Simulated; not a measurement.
# AsPb3N (built on the sites of a database entry of Ca3SbN): phonon inputs changed

Aim: a phonon run on AsPb3N (built on the sites of a database entry of Ca3SbN) at the usual settings, then tests of other inputs against it.

Calculated with an electronic-structure code; DFT r2SCAN, scalar-relativistic, plane waves, PAW.

The structure was built from a prototype and need not be the compound's stable phase.

## 1. Set-up

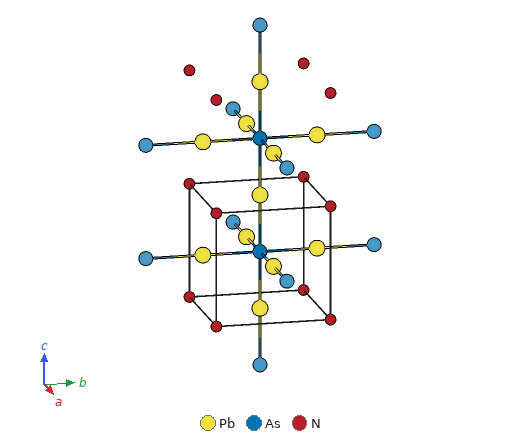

The starting structure, seen slightly off an axis (lead yellow, arsenic blue, nitrogen red). 1×1×2 cells are drawn. Some periodic images of atoms are drawn too.

## 2. Modes at Γ

The cell comes from relaxations at this level that are not shown. The zone centre is the only wavevector solved here; it holds the modes that light can see, as far as symmetry allows. No field response is asked, since the mesh shows no gap.

The input, input.yaml:

```yaml
crystal:
  lattice:
    - [5.4998917883, 0.0, 0.0]
    - [0.0, 5.4998917883, 0.0]
    - [0.0, 0.0, 5.4998917883]
  atoms:
    - { symbol: Pb, position: [0.0, 0.5, 0.5] }
    - { symbol: Pb, position: [0.5, 0.0, 0.5] }
    - { symbol: Pb, position: [0.5, 0.5, 0.0] }
    - { symbol: As, position: [0.5, 0.5, 0.5] }
    - { symbol: "N", position: [0.0, 0.0, 0.0] }
kpoints:
  mp_grid: { grid: [8, 8, 8] }
hamiltonian:
  xc: r2scan
scf:
  occupations: { method: methfessel_paxton, width: 0.2 }
output:
  eigenvalues: true
phonons:
  method: dfpt
```

The run is started by

```bash
> dft run input.yaml --threads 4 --pin off --max-ram 14336MiB --backend cpu --events-out ev --progress --plain --runs-dir out
```

Numbers of over 12 decimals in the logs are rounded to 6 here.

The program printed:

```text
Engine: dft, aarch64-unknown-linux-gnu
Pseudopotentials: kind: paw
Pseudopotential: Pb, paw, valence charge 14, recommended cutoff 500 eV (meta_gga), Pb.paw
Pseudopotential: As, paw, valence charge 15, recommended cutoff 500 eV (meta_gga), As.paw
Pseudopotential: N, paw, valence charge 5, recommended cutoff 500 eV (meta_gga), N.paw
Functional definition: r2SCAN
  parameter k0 = 0.174
  parameter k1 = 0.065
  parameter a1 = 4.9479
  exchange = r2scan_x(k0 = k0, k1 = k1, a1 = a1)
  correlation = r2scan_c
Crystal: 5 atoms, lattice volume = 166.365 Å³
Basis set: ecut = 500 eV, 4169 PW (Γ), exchange–correlation on 225×225×225 points (125 copies of the dense FFT grid, shifted against one another)
Bands: 38, of which v1, the nominal top of the filled ones, is band 31 counted from 1 (30 counted from 0)
Symmetry: 48 space group operations
k-points: 170 of 512 (irreducible under 2 space group operations, time reversal used)
Non-local potential: Pb, projectors of the file, l = 0: 2, l = 1: 2, l = 2: 2, l = 3: 2
Non-local potential: As, projectors of the file, l = 0: 2, l = 1: 2, l = 2: 3, l = 3: 1
Non-local potential: N, projectors of the file, l = 0: 2, l = 1: 2, l = 2: 1
PAW form: soft (Blöchl's): semilocal exchange-correlation on the pseudo side does not see the compensation charge
PAW frozen core: Pb, regenerated for the run's functional (the file was generated under x = pbe(κ = 0.804, μ = 0.219515), c = pbe(β = 0.066725))
PAW frozen core: As, regenerated for the run's functional (the file was generated under x = pbe(κ = 0.804, μ = 0.219515), c = pbe(β = 0.066725))
PAW frozen core: N, regenerated for the run's functional (the file was generated under x = pbe(κ = 0.804, μ = 0.219515), c = pbe(β = 0.066725))
PAW one-centre angular grid: Pb, 590 points (default); XC on 160 Gauss nodes
PAW one-centre angular grid: As, 590 points (default); XC on 160 Gauss nodes
PAW one-centre angular grid: N, 302 points (default); XC on 160 Gauss nodes
Initial density: superposition of atomic densities (neutral atoms: chi_scale 0, normalization atom), corrected by the library's trained network
Initial wavefunctions: pseudopotential atomic-orbital guess
Functional: x = r2scan, c = r2scan; τ floored in thin density (d = 2e-4 eV/Å³)
SCF iter   1: F=—  HF=-41004.118388 eV  |F-HF|=—  |Δ(HF+E_count)|=         —  Δρ=1.51e-2  dr2=9.98e-1  dr2_τ=4.09e-2  ethr=1.77e-3  ⟨swp⟩=9.0  Hψ=32090  notcnv=0
preconditioner: auto → Kerker (q_TF=auto, 2.314 Å⁻¹)  [metal: Δε(μ)=0.095 eV  Ē_g=14.713 eV  σ=0.200 eV  W_gap=0.36  n_scr=32 (ndim 8)  ℏωp=20.8 eV  f_vac=0.008  D(μ)=2.00/eV (n_scr^D=6)]
SCF iter   2: F=—  HF=-41004.232166 eV  |F-HF|=—  |Δ(HF+E_count)|=   1.14e-1  S|Δr|=    0.00e0  Δρ=2.95e-2  dr2=2.64e0  dr2_τ=2.57e-1  ethr=1.61e-3  ⟨swp⟩=2.1  Hψ=10415  notcnv=0  defer=43  recentre
SCF iter   3: F=—  HF=-41004.084316 eV  |F-HF|=—  |Δ(HF+E_count)|=   1.48e-1  S|Δr|=    0.00e0  Δρ=4.64e-3  dr2=9.37e-2  dr2_τ=3.62e-4  ethr=1.61e-3  ⟨swp⟩=2.0  Hψ=8747  notcnv=0  defer=43
SCF iter   4: F=—  HF=-41004.076525 eV  |F-HF|=—  |Δ(HF+E_count)|=   7.79e-3  S|Δr|=    0.00e0  Δρ=2.27e-3  dr2=2.97e-2  dr2_τ=1.11e-3  ethr=1.51e-4  ⟨swp⟩=1.0  Hψ=7504  notcnv=0  defer=17
SCF iter   5: F=—  HF=-41004.075258 eV  |F-HF|=—  |Δ(HF+E_count)|=   1.27e-3  S|Δr|=    0.00e0  Δρ=8.29e-4  dr2=1.19e-3  dr2_τ=8.52e-5  ethr=4.79e-5  ⟨swp⟩=1.1  Hψ=6367  notcnv=0  defer=17
SCF iter   6: F=—  HF=-41004.075571 eV  |F-HF|=—  |Δ(HF+E_count)|=   3.13e-4  S|Δr|=    0.00e0  Δρ=3.22e-4  dr2=3.75e-4  dr2_τ=2.07e-5  ethr=1.92e-6  ⟨swp⟩=2.0  Hψ=8079  notcnv=0  defer=17
SCF iter   7: F=—  HF=-41004.075589 eV  |F-HF|=—  |Δ(HF+E_count)|=   1.83e-5  S|Δr|=    0.00e0  Δρ=8.08e-5  dr2=2.11e-5  dr2_τ=1.34e-6  ethr=6.05e-7  ⟨swp⟩=2.0  Hψ=10763  notcnv=0  defer=17
SCF iter   8: F=—  HF=-41004.075597 eV  |F-HF|=—  |Δ(HF+E_count)|=   8.22e-6  S|Δr|=    0.00e0  Δρ=4.46e-5  dr2=5.30e-6  dr2_τ=1.04e-7  ethr=3.41e-8  ⟨swp⟩=2.0  Hψ=11636  notcnv=0  defer=17
SCF iter   9: F=—  HF=-41004.075566 eV  |F-HF|=—  |Δ(HF+E_count)|=   3.12e-5  S|Δr|=    0.00e0  Δρ=1.10e-5  dr2=3.67e-7  dr2_τ=6.15e-9  ethr=8.55e-9  ⟨swp⟩=2.0  Hψ=8052  notcnv=0  defer=20
SCF iter  10: F=—  HF=-41004.075566 eV  |F-HF|=—  |Δ(HF+E_count)|=   7.42e-9  S|Δr|=    0.00e0  Δρ=2.82e-6  dr2=2.42e-8  dr2_τ=4.39e-10  ethr=5.92e-10  ⟨swp⟩=3.0  Hψ=12103  notcnv=0  defer=20
SCF iter  11: F=—  HF=-41004.075566 eV  |F-HF|=—  |Δ(HF+E_count)|=   2.27e-8  S|Δr|=    0.00e0  Δρ=1.08e-6  dr2=2.42e-9  dr2_τ=3.30e-11  ethr=3.90e-11  ⟨swp⟩=2.0  Hψ=10412  notcnv=0  defer=20
SCF iter  12: F=—  HF=-41004.075566 eV  |F-HF|=—  |Δ(HF+E_count)|=   2.48e-9  S|Δr|=    0.00e0  Δρ=4.51e-7  dr2=5.18e-10  dr2_τ=1.70e-11  ethr=3.90e-12  ⟨swp⟩=2.9  Hψ=12550  notcnv=0  defer=20
SCF iter  13: F=—  HF=-41004.075566 eV  |F-HF|=—  |Δ(HF+E_count)|=  2.62e-10  S|Δr|=    0.00e0  Δρ=1.68e-7  dr2=5.43e-11  dr2_τ=3.72e-12  ethr=1.00e-12  ⟨swp⟩=2.0  Hψ=8118  notcnv=0  defer=20
SCF iter  14: F=—  HF=-41004.075566 eV  |F-HF|=—  |Δ(HF+E_count)|=  7.28e-12  S|Δr|=    0.00e0  Δρ=6.74e-8  dr2=1.77e-11  dr2_τ=1.03e-12  ethr=1.00e-12  ⟨swp⟩=10.6  Hψ=34809  notcnv=0
SCF iter  15: F=-41004.075566 eV  HF=-41004.075566 eV  |F-HF|=2.18e-11  |Δ(HF+E_count)|=  2.18e-11  S|Δr|=    0.00e0  Δρ=2.42e-8  dr2=2.17e-12  dr2_τ=9.14e-15  ethr=1.00e-12  ⟨swp⟩=5.0  Hψ=23923  notcnv=0
SCF 1 converged in 15 iterations: F = -41004.075566 eV  dr2 = 2.17e-12
  greatest PAW one-centre occupation: 0.999 electrons in one spin orbital (limit 2), on the As atom at site 3 (counted from 0), in its partial waves of l = 2
DFPT response loops at Γ: preconditioner auto → Kerker (q_TF=auto, 2.314 Å⁻¹) (partly filled bands, converged f_vac=0.010); β = 1.00, the filter's whole step (`scf.mixing.beta` (0.50) is not read by the response loops under this deck's `scf.mixing.preconditioner`; to damp them name `kerker` or `kerker_dos`, under which they read `scf.mixing.beta`, and type it under 1.00, their step now; both keys bind the ground state too); Broyden in place of MSR1
SCF converged after 15 iterations
Stability not checked: this state was not tested for a lower state beside it, because cold or Methfessel-Paxton smearing, or corrected tetrahedra, fill the levels in a way that the test cannot read (fill_not_monotonic; see scf.lower_state_search)
Free energy (F): -41004.075566 eV
Harris-Foulkes:  -41004.075566 eV  (|F-HF|=2.18e-11)
Internal energy: -41004.083874 eV  (E = F + TS)
E sigma→0 (E₀):  -41004.077643 eV
Entropy (-TS):   0.008308 eV (1.662 meV/atom)
Fermi energy:    6.086814 eV
--- Per-component energies (eV) ---
  E_band       = -640.663085
  E_kinetic    = 1082.010481
  E_local      = -6916.267079  (includes V_loc(G=0)·N_el)
  E_nonlocal   = 427.460637
  E_hartree    = 3070.364762
  E_xc         = -751.812459
  E_vxc        = -596.202504  (∫ρ·V_xc dr)
  E_paw        = -33271.931288  (= ΣΔE_a)
  E_vpaw       = -820.604167  (= ΣTr[D̂ρ^β])
  E_aug_tail   = 0.000061  (compensation charges beyond the density's cutoff)
  E_vtau       = 42.209973  (kinetic-family band-sum trace: ∫τ·v_τ [+ j·A + Jᵃ·Aᵃ] dr)
  E_ewald      = -4645.318523
  E_core_change = 1.409535  (= ΣΔE_core)
  E_smearing   = 0.008308  (= −TS)
  E_closure    = -0.000000  (closes the sum)
  Σ components = -41004.075566   (vs F -41004.075566, Δ=0.00e0)
--- Band table (eV; the first three rows and the last of 170) ---
  k-point 0: bands = [... 27 lower, 1.2339, 5.6661, 5.6661, 5.6661, 8.0921, 8.0921, 8.0921, 8.5880, ... 3 higher]
  k-point 1: bands = [... 27 lower, 2.0172, 5.6546, 5.6546, 5.7160, 7.9219, 7.9402, 7.9402, 8.3528, ... 3 higher]
  k-point 2: bands = [... 27 lower, 3.4574, 5.6055, 5.6055, 5.8623, 7.5774, 7.6314, 7.6314, 7.8647, ... 3 higher]
  k-point 169: bands = [... 27 lower, 3.9784, 6.8869, 6.8869, 6.8869, 7.0435, 7.0435, 7.0435, 8.4046, ... 3 higher]
--- Phonons (Γ-DFPT): 4 representative perturbations + reference, on 170 of 512 k-points (Σ response iterations 38) ---
  k mesh reduced under 2 symmetry operations, with k and −k counted as one. Each operation leaves every solved perturbation unchanged. A smaller set is not considered because the functional reads the kinetic-energy density
  ASR residual: 2.937e-4 → 0.000e0 eV/Å²; symmetrization residual: 2.414e-5 eV/Å²
  ASR residual per site (eV/Å²): 1.28e-5 1.28e-5 1.28e-5 6.81e-5 2.94e-4
  Γ frequencies (cm⁻¹): -199.80 -199.80 -199.80 -50.19 -50.19 -50.19 -42.77 -42.77 -42.77 0.00 0.00 0.00 179.18 179.18 179.18
  non-analytic LO–TO correction: not included (Born effective charges unavailable; polar crystals: no LO–TO splitting at Γ)
```

Elapsed: 17 min, on 4 threads of Arm Neoverse V1, shared host; peak memory 6.4 GiB; 68 min of CPU time.

In the SCF lines HF is the Harris–Foulkes energy and dr2 the Hartree energy of the density residual, in eV; the loop may stop once dr2 is under the threshold and the program's other checks hold. Hψ counts applications of the Hamiltonian.

Numbers from this step:

```
volume per atom                                         : 33.27 Å³
gap on the k-mesh                                       : 0 eV
sum-rule residual before enforcement                    : 2.94e-4 eV/Å²
point group                                             : m-3m
highest optical mode at the zone centre (no LO-TO term) : 179.2 cm⁻¹
lowest optical zone-centre mode                         : -199.8 cm⁻¹
```

Patterns of degenerate modes are one choice out of their space. The modes at Γ (shares of kinetic energy by element, %) (negative means imaginary):

| mode | frequency (cm⁻¹) | symmetry | Pb % | As % | N % |
| --- | --- | --- | --- | --- | --- |
| 1 | -199.8 | T1u | 6 | 0 | 93 |
| 2 | -199.8 | T1u | 6 | 0 | 93 |
| 3 | -199.8 | T1u | 6 | 0 | 93 |
| 4 | -50.2 | T2u | 100 | 0 | 0 |
| 5 | -50.2 | T2u | 100 | 0 | 0 |
| 6 | -50.2 | T2u | 100 | 0 | 0 |
| 7 | -42.8 | T1u | 67 | 28 | 5 |
| 8 | -42.8 | T1u | 67 | 28 | 5 |
| 9 | -42.8 | T1u | 67 | 28 | 5 |
| 10 | 0.0 | acoustic | 87 | 11 | 2 |
| 11 | 0.0 | acoustic | 87 | 11 | 2 |
| 12 | 0.0 | acoustic | 87 | 11 | 2 |
| 13 | 179.2 | T1u | 39 | 61 | 0 |
| 14 | 179.2 | T1u | 39 | 61 | 0 |
| 15 | 179.2 | T1u | 39 | 61 | 0 |

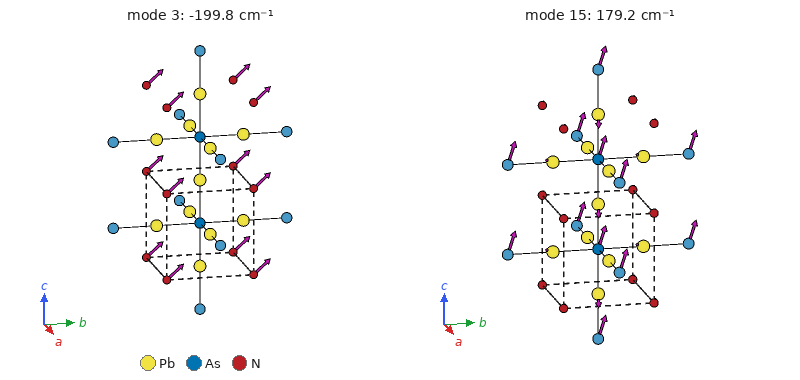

Displacement patterns of modes 3 and 15 at Γ; arrows are exaggerated. 1×1×2 cells are drawn. Some periodic images of atoms are drawn too.

Before it was imposed, the acoustic sum rule was missed by 2.9e-4 eV/Å². Small misses are needed for a sound result but don't prove that mesh and cutoff are converged. The lowest optical mode is imaginary, 199.8i cm⁻¹, so the energy falls along it.

## 3. Test: Raman by displacements

The change under test: Raman by displacements. Against the base run the input also has a cap on SCF iterations.

input.yaml, as its differences from that of step 2:

```diff
@@ -17,2 +17,3 @@
   occupations: { method: methfessel_paxton, width: 0.2 }
+  max_iter: 80
 output:
@@ -20,2 +21,4 @@
 phonons:
-  method: dfpt
+  method: fd
+  supercell: [1, 1, 1]
+  raman: true
```

The program printed:

```text
Error: invalid value for `phonons.raman`: set with method: fd — Raman tensors are formed of the response to a field inside a basis, which finite displacements do not solve; remove raman or use method: dfpt
```

Elapsed: 0.03 s, on 4 threads; peak memory 0.031 GiB.

The program refused the input before any cycle.

The program's message: “Error: invalid value for `phonons.raman`: set with method: fd — Raman tensors are formed of the response to a field inside a basis, which finite displacements do not solve; remove raman or use method: …”

The fault put into the input: Raman tensors asked of finite displacements.

## 4. Results

```
highest optical mode at the zone centre (no LO-TO term), base : 179 cm⁻¹
lowest optical zone-centre mode, base                         : -200 cm⁻¹
```

In words: With Raman by displacements the run was refused at the start: Raman tensors asked of finite displacements. The base run itself has imaginary modes: it ran to its end, but the structure is not a minimum. With no gap, or one that is small against the smearing, the frequencies hang on the k mesh and the smearing, most of all near Kohn anomalies. Spin-orbit coupling is left out, which can matter for the heavy elements here. The starting cell was built on a prototype and not taken from a measurement, so the phase need not exist. These are harmonic frequencies at zero temperature: anharmonic shifts, linewidths and thermal expansion are left out.

[Logs are printed without paths, hosts, clocks, repeated set-up lines and the standing remarks that a program may print on its own settings, such as how far it seeks lower states.]

[Hosts, paths, dates, database ids (printed as entryN), source tags and the programs' standing remarks are cut or masked in the printed files.]
